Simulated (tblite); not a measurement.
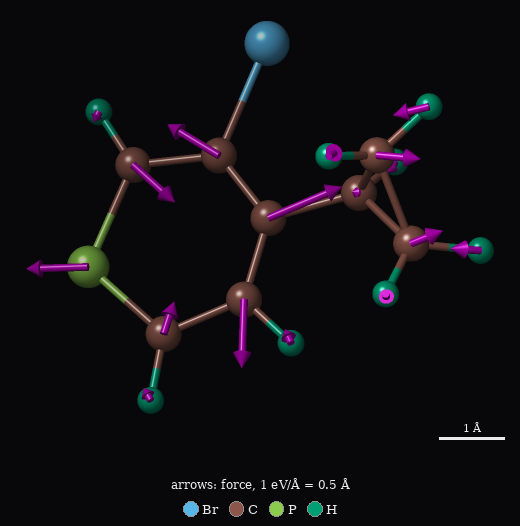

Starting geometry of C₈H₈BrP with the computed forces as purple arrows. Style: ball-and-stick. Shown at a tilt.

Theory: GFN2-xTB geometry optimisation, gas phase (tblite 0.8.0). 

### What follows when this structure is relaxed?

It isn't relaxed: the largest force vector, on a C atom, is 2.51 eV/Å. The final displacements have little in common with the starting forces (cosine between the two patterns 0.26). An H atom moves most after the best rigid fit: 0.38 Å. By element the largest moves are H 0.38 Å, Br 0.20 Å, C 0.17 Å, P 0.14 Å. Near-neighbour distances that change, for instance: Br–C 2.991 → 3.063 Å, C–C 1.356 → 1.391 Å, C–H 1.113 → 1.079 Å, C–C 1.524 → 1.497 Å. Bond angles that change, for instance: C–P–C 109.8° → 99.4°, C–C–P 115.9° → 125.0°, P–C–C 116.6° → 125.6°. After 76 geometry steps the energy has fallen by 14.1 kcal/mol.

Cost: the GFN2-xTB geometry optimisation behind this (18 atoms in its input) needed 0.71 s of wall time on one thread of Arm Neoverse V1, with a peak memory of 0.18 GiB. The host was shared, so the time is rough.
